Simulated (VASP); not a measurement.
# PPd2: a set of VASP runs, part 3 of 3

How do the results for PPd2 move with the method? The cell is generated by rule, not measured, and may not be a known phase.

VASP 6.6.1, plane waves and PAW; the level of theory is named at each step.

Still holding for the runs below: The k-mesh is coarse for a metal.

So far, pressure (GPa): step 2 (rough relaxation of the start cell, PBE) 0.0230; step 3 (reference run, PBE) 0.460; step 4 (a single point (r2SCAN + U, through ASE)) -4.32.

## Step 5: Field gradients at the nuclei (PBEsol + D3, cell expanded)

This step: PBEsol with D3; plane waves and PAW (P, Pd); invented cell (VASP 6.6.1).

Field gradients probe how far the charge around each nucleus departs from cubic symmetry; LASPH keeps the non-spherical terms inside the spheres. PBEsol restores the gradient expansion of exchange and is tuned for the cells of solids. A dispersion term adds the long-range attraction that semilocal functionals lack. D3 makes the C6 coefficients depend on coordination; zero damping switches the term off at short range.

INCAR reads:

```
SYSTEM = PPd2
PREC = Accurate
ENCUT = 400
EDIFF = 1E-07
NELM = 100
ISMEAR = 1
SIGMA = 0.1
LREAL = .FALSE.
ALGO = Normal
GGA = PS
IVDW = 11
NBANDS = 18
LORBIT = 11
LWAVE = .FALSE.
LCHARG = .FALSE.
LEFG = .TRUE.
LASPH = .TRUE.
```

POSCAR reads:

```
PPd2
1.0
    4.8578251521     -0.0000000012      0.0000000000
   -2.4289125835      4.2069999841      0.0000000000
    0.0000000000      0.0000000000      2.8853162182
P Pd
1 2
Direct
    0.0000000000      0.0000000000      0.0000000000
    0.3333333300      0.6666666700      0.0000000000
    0.6666666700      0.3333333300      0.0000000000
```

KPOINTS reads:

```
Automatic mesh
0
Gamma
5 5 8
0 0 0
```

Potentials, in the order of the species: P and Pd (PBE family, release 64).

Started as:

```console
$ mpirun -np 1 vasp_std
```

The log of the run:

```text
[banner, memory and clock lines left out]
running    1 mpi-ranks, on    1 nodes
 distrk:  each k-point on    1 cores,    1 groups
 distr:  one band on    1 cores,    1 groups

 POSCAR found type information on POSCAR P Pd
 POSCAR found :  2 types and       3 ions
 [... a notice as in an earlier step ...]

 LDA part: xc-table for (Slater+PW92), standard interpolation
 POSCAR, INCAR and KPOINTS ok, starting setup
 FFT: planning ... GRIDC
 FFT: planning ... GRID_SOFT
 FFT: planning ... GRID
 WAVECAR not read
 entering main loop
       N       E                     dE             d eps       ncg     rms          rms(c)
DAV:   1     0.101101659227E+03    0.10110E+03   -0.10120E+04   900   0.996E+02
DAV:   2    -0.132939754700E+02   -0.11440E+03   -0.10943E+03  1030   0.225E+02
DAV:   3    -0.167305046817E+02   -0.34365E+01   -0.33657E+01  1026   0.378E+01
DAV:   4    -0.167618736359E+02   -0.31369E-01   -0.31349E-01  1002   0.400E+00
DAV:   5    -0.167623771607E+02   -0.50352E-03   -0.50350E-03  1018   0.520E-01    0.640E+00
DAV:   6    -0.164801379561E+02    0.28224E+00   -0.14296E+00   960   0.977E+00    0.337E+00
DAV:   7    -0.164201206066E+02    0.60017E-01   -0.27869E-01  1050   0.411E+00    0.209E+00
DAV:   8    -0.164039911825E+02    0.16129E-01   -0.96054E-02   950   0.241E+00    0.743E-01
DAV:   9    -0.164035583790E+02    0.43280E-03   -0.29511E-03   966   0.440E-01    0.100E-01
DAV:  10    -0.164035631548E+02   -0.47759E-05   -0.77321E-05  1000   0.552E-02    0.291E-02
DAV:  11    -0.164035630545E+02    0.10034E-06   -0.11002E-05  1002   0.210E-02    0.611E-03
DAV:  12    -0.164035634254E+02   -0.37092E-06   -0.91837E-07  1006   0.699E-03    0.187E-03
DAV:  13    -0.164035632451E+02    0.18034E-06   -0.13601E-07   550   0.211E-03    0.462E-04
DAV:  14    -0.164035632220E+02    0.23086E-07   -0.12489E-08   500   0.727E-04
ion   1
     0.0000000    -0.0000001    -0.0000000    -2.7815237     0.0000000     0.0000000
     0.0000365    -0.0000001    -0.0000000    -2.7815237     0.0000000     0.0000000
     0.0000503    -0.0000001    -0.0000000    -2.7815237     0.0000000     0.0000000
     0.0000692    -0.0000001    -0.0000000    -2.7815237     0.0000000     0.0000000
     0.0000953    -0.0000001    -0.0000000    -2.7815237     0.0000000     0.0000000

     0.0000000    -0.0000008    -0.0000000   -39.8605756     0.0000000     0.0000005
     0.0000365    -0.0000008    -0.0000000   -39.8604859     0.0000000     0.0000005
     0.0000503    -0.0000008    -0.0000000   -39.8604309     0.0000000     0.0000005
     0.0000692    -0.0000008    -0.0000000   -39.8603393     0.0000000     0.0000005
     0.0000953    -0.0000008    -0.0000000   -39.8601880     0.0000000     0.0000005

ion   2
     0.0000000    -0.0000004    -0.0000000     2.3070108    -0.0000000     0.0000003
     0.0000551    -0.0000004    -0.0000000     2.3070108    -0.0000000     0.0000003
     0.0000758    -0.0000004    -0.0000000     2.3070107    -0.0000000     0.0000003
     0.0001045    -0.0000004    -0.0000000     2.3070107    -0.0000000     0.0000003
     0.0001438    -0.0000004    -0.0000000     2.3070106    -0.0000000     0.0000003

     0.0000000    -0.0000051    -0.0000000   -20.1462439    -0.0000000     0.0000032
     0.0000551    -0.0000051    -0.0000000   -20.1382232    -0.0000000     0.0000032
     0.0000758    -0.0000051    -0.0000000   -20.1337570    -0.0000000     0.0000032
     0.0001045    -0.0000051    -0.0000000   -20.1265291    -0.0000000     0.0000032
     0.0001438    -0.0000051    -0.0000000   -20.1148789    -0.0000000     0.0000032

ion   3
     0.0000000    -0.0000004     0.0000000     2.3070108     0.0000000     0.0000003
     0.0000551    -0.0000004     0.0000000     2.3070108     0.0000000     0.0000003
     0.0000758    -0.0000004     0.0000000     2.3070107     0.0000000     0.0000003
     0.0001045    -0.0000004     0.0000000     2.3070107     0.0000000     0.0000003
     0.0001438    -0.0000004     0.0000000     2.3070106     0.0000000     0.0000003

     0.0000000    -0.0000051     0.0000000   -20.1462439     0.0000000     0.0000032
     0.0000551    -0.0000051     0.0000000   -20.1382232     0.0000000     0.0000032
     0.0000758    -0.0000051     0.0000000   -20.1337570     0.0000000     0.0000032
     0.0001045    -0.0000051     0.0000000   -20.1265291     0.0000000     0.0000032
     0.0001438    -0.0000051     0.0000000   -20.1148789     0.0000000     0.0000032

   1 F= -.17295871E+02 E0= -.17294633E+02  d E =-.371441E-02
```

Run time: 6.4 s. Hardware: 1 MPI rank of Intel Xeon 6975P-C (Granite Rapids), shared host; peak memory 0.17 GiB.

Parts of OUTCAR (step 5):

```text
   k-points           NKPTS =     25   k-points in BZ     NKDIM =     25   number of bands    NBANDS=     18

   ENCUT  =  400.0 eV  29.40 Ry    5.42 a.u.   7.92  7.92  4.71*2*pi/ulx,y,z

   NELECT =      25.0000    total number of electrons

 E-fermi :   5.7126

 k-point     1 :       0.0000    0.0000    0.0000
  band No.  band energies     occupation
    ...
      8       4.4149      2.00000
      9       4.5412      2.00000
     10       4.5412      2.00000
     11       5.2164      2.00000
     12       5.2164      2.00000
     13       7.3639     -0.00000
     14       7.3639     -0.00000
     15       9.1782      0.00000
     16       9.1782      0.00000
     17       9.4534      0.00000
    ...

 Edisp (eV)   -0.89231

  Total     -10.21550   -10.21550    -7.73939     0.00000    -0.00000     0.00000
  in kB    -277.56356  -277.56356  -210.28554     0.00000    -0.00000     0.00000
  external pressure =     -255.14 kB  Pullay stress =        0.00 kB

 POSITION                                       TOTAL-FORCE (eV/Angst)
 -----------------------------------------------------------------------------------
      0.00000      0.00000      0.00000        -0.000000     -0.000000     -0.000000
     -0.00000      2.80467      0.00000        -0.000000      0.000000     -0.000000
      2.42891      1.40233      0.00000         0.000000      0.000000      0.000000
 -----------------------------------------------------------------------------------
    total drift:                               -0.000000      0.000000      0.000000

  FREE ENERGIE OF THE ION-ELECTRON SYSTEM (eV)
  ---------------------------------------------------
  free  energy   TOTEN  =       -17.2958713293 eV

  energy  without entropy=      -17.2921569220  energy(sigma->0) =      -17.29463319

 Electric field gradients after diagonalization (V/A^2)
 (convention: |V_zz| > |V_xx| > |V_yy|)
----------------------------------------------------------------------
 ion       V_xx      V_yy      V_zz     asymmetry (V_yy - V_xx)/ V_zz
----------------------------------------------------------------------
   1     -24.698   -24.696    49.393       0.000
   2     -12.627   -12.625    25.252       0.000
   3     -12.627   -12.625    25.252       0.000
----------------------------------------------------------------------

[... 1 part as in an earlier step ...]

[... 14 further parts left out ...]
```

Numbers from this step:

| Item | Value |
| --- | --- |
| SCF cycles | 14 |
| bands | 18 |
| irreducible k-points | 25 |
| free energy (TOTEN) | -17.30 eV |
| energy at zero smearing | -17.29 eV |
| Fermi energy | 5.713 eV |
| pressure | -25.51 GPa |

Electric field gradients, by row:

```
atom  Vxx (V/Å²)  Vyy (V/Å²)  Vzz (V/Å²)  asymmetry
  P1       -24.7       -24.7       49.39          0
 Pd2      -12.63      -12.62       25.25          0
 Pd3      -12.63      -12.62       25.25          0
```

The largest gradient, 49.39 V/Å², sits on P1; the stable nuclei of P have no quadrupole moment in their ground state, so NMR and NQR don't see it.

## Step 6: A single point (PBE + rVV10, cell strained)

This step: PBE with rVV10, spin-polarised from a ferromagnetic start; plane waves and PAW (P, Pd); invented cell (VASP 6.6.1).

A single point gives energy, forces and stress at these settings. LUSE_VDW switches on a nonlocal correlation term for dispersion.

INCAR reads:

```
SYSTEM = PPd2
PREC = Accurate
ENCUT = 400
EDIFF = 1E-06
NELM = 100
ISMEAR = -1
SIGMA = 0.05
LREAL = .FALSE.
ALGO = Normal
GGA = PE
LUSE_VDW = .TRUE.
IVDW_NL = 2
BPARAM = 10
CPARAM = 0.0093
LASPH = .TRUE.
NBANDS = 20
ISPIN = 2
MAGMOM = 0.5 0 0
LMAXMIX = 4
LORBIT = 11
LWAVE = .FALSE.
LCHARG = .FALSE.
ISIF = 2
```

POSCAR reads:

```
PPd2
1.0
    4.5286880000     -0.0148040000     -0.0183050000
   -2.2771640000      3.8911990000      0.0564730000
   -0.0108720000      0.0324540000      2.6825290000
P Pd
1 2
Direct
    0.0000000000      0.0000000000      0.0000000000
    0.3333333300      0.6666666700      0.0000000000
    0.6666666700      0.3333333300      0.0000000000
```

KPOINTS reads:

```
Automatic mesh
0
Gamma
6 6 8
0 0 0
```

Started as:

```console
$ mpirun -np 1 vasp_std
```

The log of the run:

```text
[banner, memory and clock lines left out]
running    1 mpi-ranks, on    1 nodes
 distrk:  each k-point on    1 cores,    1 groups
 distr:  one band on    1 cores,    1 groups

 POSCAR found type information on POSCAR P Pd
 POSCAR found :  2 types and       3 ions
|                                                                             |
|               ----> ADVICE to this user running VASP <----                  |
|                                                                             |
|     You have switched on vdW-DFT.                                           |
|     This routine was written and supplied by Jiri Klimes. We recommend      |
|     that you carefully read and cite the following publications:            |
|       J. Klimes, D.R. Bowler, A. Michelides                                 |
|          J. Phys.: Cond Matt. 22 022201 (2010)                              |
|       J. Klimes, D.R. Bowler, A. Michelides                                 |
|          Phys. Rev. B. 83, 195131 (2011)                                    |
|     and references therein.                                                 |
|                                                                             |

 LDA part: xc-table for (Slater+PW92), standard interpolation
 POSCAR, INCAR and KPOINTS ok, starting setup
 FFT: planning ... GRIDC
 FFT: planning ... GRID_SOFT
 FFT: planning ... GRID
 WAVECAR not read
 entering main loop
       N       E                     dE             d eps       ncg     rms          rms(c)
Total rVV10 correction in eV:      0.8334423    33.8689227
DAV:   1     0.109928931626E+03    0.10993E+03   -0.10315E+04 11840   0.921E+02
DAV:   2    -0.120218462615E+02   -0.12195E+03   -0.11648E+03 13128   0.225E+02
DAV:   3    -0.152281724354E+02   -0.32063E+01   -0.31794E+01 13672   0.365E+01
DAV:   4    -0.152529598309E+02   -0.24787E-01   -0.24781E-01 13152   0.350E+00
DAV:   5    -0.152533590317E+02   -0.39920E-03   -0.39919E-03 13688   0.459E-01    0.114E+01
Total rVV10 correction in eV:      0.8067774    33.8689239
DAV:   6    -0.150170758191E+02    0.23628E+00   -0.15202E+00 13216   0.104E+01    0.632E+00
Total rVV10 correction in eV:      0.8062073    33.8689240
DAV:   7    -0.149359538794E+02    0.81122E-01   -0.28998E-01 12864   0.447E+00    0.376E+00
Total rVV10 correction in eV:      0.7976704    33.8689239
DAV:   8    -0.149160785153E+02    0.19875E-01   -0.83765E-02 13236   0.218E+00    0.541E-01
Total rVV10 correction in eV:      0.7985926    33.8689239
DAV:   9    -0.149148649543E+02    0.12136E-02   -0.58654E-03 12668   0.430E-01    0.232E-01
Total rVV10 correction in eV:      0.7988443    33.8689239
DAV:  10    -0.149147865663E+02    0.78388E-04   -0.85671E-04 13300   0.232E-01    0.106E-01
Total rVV10 correction in eV:      0.7988349    33.8689239
DAV:  11    -0.149147905912E+02   -0.40249E-05   -0.36433E-05 13672   0.360E-02    0.366E-02
Total rVV10 correction in eV:      0.7988536    33.8689239
DAV:  12    -0.149147907026E+02   -0.11144E-06   -0.15260E-05 13336   0.284E-02    0.721E-03
Total rVV10 correction in eV:      0.7988623    33.8689239
DAV:  13    -0.149147902990E+02    0.40364E-06   -0.15455E-06 10116   0.874E-03
Total rVV10 correction in eV:      0.7988730    33.8689239
Total rVV10 correction in eV:      0.7988659    33.8689239
   1 F= -.14914790E+02 E0= -.14909142E+02  d E =-.112970E-01  mag=     0.0000
```

Elapsed: 74 s, on 1 MPI rank; peak memory 0.34 GiB.

From OUTCAR (step 6):

```text
   k-points           NKPTS =    148   k-points in BZ     NKDIM =    148   number of bands    NBANDS=     20

   ENCUT  =  400.0 eV  29.40 Ry    5.42 a.u.   7.39  7.35  4.37*2*pi/ulx,y,z

   NELECT =      25.0000    total number of electrons

 E-fermi :   8.8344

 spin component 1
 k-point     1 :       0.0000    0.0000    0.0000
  band No.  band energies     occupation
    ...
      8       7.1672      1.00000
      9       7.1934      1.00000
     10       7.6032      1.00000
     11       8.1571      1.00000
     12       8.1626      1.00000
     13      11.0408      0.00000
     14      11.1336      0.00000
     15      12.1915      0.00000
     16      12.2229      0.00000
     17      13.6427      0.00000
    ...

 k-point     2 :       0.1667    0.0000    0.0000
  band No.  band energies     occupation
    ...
      8       7.1367      1.00000
      9       7.1996      1.00000
     10       8.0860      1.00000
     11       8.2001      1.00000
     12       8.3277      0.99996
     13       9.6129      0.00000
     14       9.6885      0.00000
     15      13.0083      0.00000
     16      13.7608      0.00000
     17      13.8441      0.00000
    ...

  Total       -0.4933180     -0.3842103     -0.3507952      0.0295622     -0.0215155      0.0076919
  in kB      -16.7548249    -13.0491411    -11.9142448      1.0040365     -0.7307435      0.2612438
  external PRESSURE =     -13.9060703 kB  Pullay stress =       0.0000000 kB

 POSITION                                       TOTAL-FORCE (eV/Angst)
 -----------------------------------------------------------------------------------
      0.00000      0.00000      0.00000        -0.000000      0.000000     -0.000000
     -0.00855      2.58920      0.03155         0.082830     -0.127029     -0.001618
      2.26007      1.28720      0.00662        -0.082830      0.127029      0.001618
 -----------------------------------------------------------------------------------
    total drift:                               -0.000000      0.000000     -0.000000

  FREE ENERGIE OF THE ION-ELECTRON SYSTEM (eV)
  ---------------------------------------------------
  free  energy   TOTEN  =       -14.9147902990 eV

  energy  without entropy=      -14.9034933011  energy(sigma->0) =      -14.90914180

 magnetization (x)
# of ion       s       p       d       tot
------------------------------------------
    1       -0.000  -0.000   0.000  -0.000
    2       -0.000   0.000   0.000   0.000
    3       -0.000   0.000   0.000   0.000
--------------------------------------------------
tot         -0.000  -0.000   0.000   0.000

[... 1 part as in an earlier step ...]

[... 19 further parts left out ...]
```

Numbers from this step:

```yaml
scf_cycles: 13
bands: 20
irreducible_k_points: 148
symmetry_operations: 2
free_energy_toten: -14.91 eV
energy_at_zero_smearing: -14.91 eV
fermi_energy: 8.834 eV
pressure: -1.391 GPa
```

The spin moment in the PAW sphere vanishes on all atoms.

Force by atom:

```
atom  x (eV/Å)  y (eV/Å)  z (eV/Å)   size
  P1     0.000     0.000     0.000  0.000
 Pd2     0.083    -0.127    -0.002  0.152
 Pd3    -0.083     0.127     0.002  0.152
```

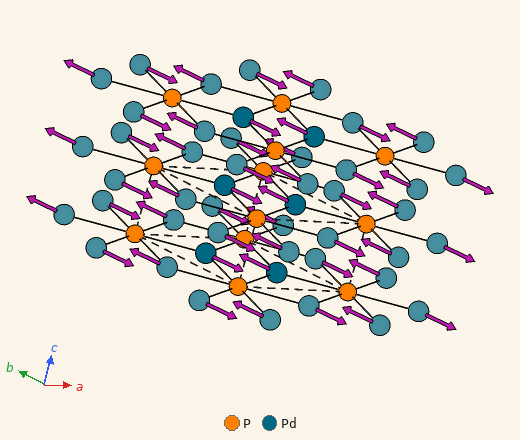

Force as arrows, the longest 0.152 eV/Å. 1×1×2 cells are drawn. Some periodic images of atoms are drawn too.

The pressure is -1.39 GPa and the largest force 0.152 eV/Å, so the cell is not at a minimum at these settings.

## Step 7: Results

| Property | Result |
| --- | --- |
| pressure (PBE, 6×6×8 mesh) | 0.460 GPa (xx, yy, zz: 0.10, 0.10, 1.17) |
| pressure (r2SCAN + U, 6×6×8 mesh, zero-moment start) | -4.32 GPa (xx, yy, zz: -4.76, -4.76, -3.42) |
| moment of the cell (r2SCAN + U, 6×6×8 mesh, zero-moment start) | 0 μB |
| largest field gradient Vzz (PBEsol + D3, 5×5×8 mesh, cell expanded) | 49.39 V/Å² on P1 |
| pressure (PBE + rVV10, 6×6×8 mesh, cell strained, ferromagnetic start) | -1.39 GPa |
| moment of the cell (PBE + rVV10, 6×6×8 mesh, cell strained, ferromagnetic start) | 0 μB |

**Reading.** Total energies from different functionals or data sets have different zeros and can't be compared. Rough relaxation of the start cell: The cell shrank by 2.7 % in volume. Spin-orbit coupling is left out; it would split some degenerate bands. The k-sampling is coarse for a metal, so the Fermi level, moments, pressures and the shape of the cell carry errors. With an odd electron count and no spin the cell is a metal by construction. In such a metal, moments, volume and the states at the Fermi level hinge on the chosen U. No search among competing phases was made. All values are for a static lattice at zero temperature.

[Lines on the potential files, build, host, timing and source positions are cut from VASP's logs without a mark.]

[Logs are printed without paths, hosts, clocks, repeated set-up lines and the standing remarks that a program may print on its own settings, such as how far it seeks lower states.]

[Hosts, paths, dates, database ids (printed as entryN), source tags and the programs' standing remarks are cut or masked in the printed files.]

[A measured line is paired with the nearest computed mode of its activity, which favours agreement.]

[In band tables of VASP the shares of atoms and orbitals are scaled to a sum of 1 inside the atoms' spheres.]
